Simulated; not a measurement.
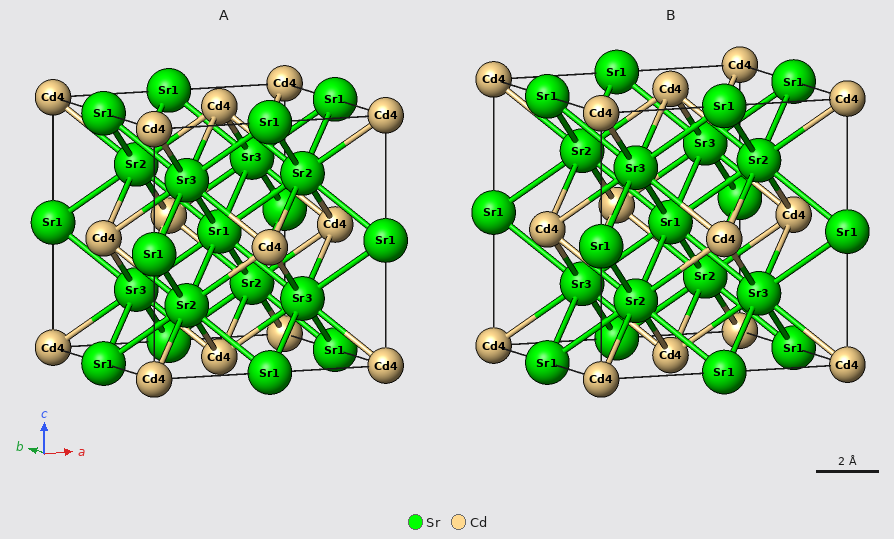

Two geometries of crystalline Sr₃Cd (built on the BiF3 (D0_3)_225 type), drawn at one scale. One is the start of a relaxation, the other its converged end. The picture is a ball-and-stick view of the conventional cell (4 times the calculation's cell), seen slightly off an axis. Lengths and directions refer to the drawn axes.

The calculation used an electronic-structure code, DFT PBE, scalar-relativistic, plane waves, PAW. (plane-wave cutoff 420 eV; k-point mesh 10 × 10 × 10; occupations gaussian; smearing width 0.1 eV; no spin polarisation; cell and atoms relaxed; force threshold 0.01 eV/Å; at most 80 steps)

Question: Which geometry has the lower energy?

Answer: Structure B is the relaxed one. Case: BiF3 (D0_3) type (Fm-3m, No. 225). The energy falls by 73.4 meV per atom in 3 accepted moves (4 points after the start). All forces vanish by symmetry, so only the cell relaxes. The pressure goes from 3.90 to −0.01 GPa. The SCF was repeated once at an unchanged geometry on a basis and grid sized afresh for the cell, which shifted the energy by 0.5 meV per atom at most. The atoms keep their places relative to the cell (all moves are under 0.005 Å). Cell: a = b = c 8.222 → 8.744 Å (+6.4 %). Volume +20.3 %. Some distances before and after: Sr1–Sr2 3.560 → 3.786 Å, Sr2–Cd4 3.560 → 3.786 Å. The space group stays Fm-3m (No. 225). The run took 24 s on 1 thread of Intel(R) Xeon(R) 6975P-C (Granite Rapids) (shared host), peak memory 0.55 GiB.
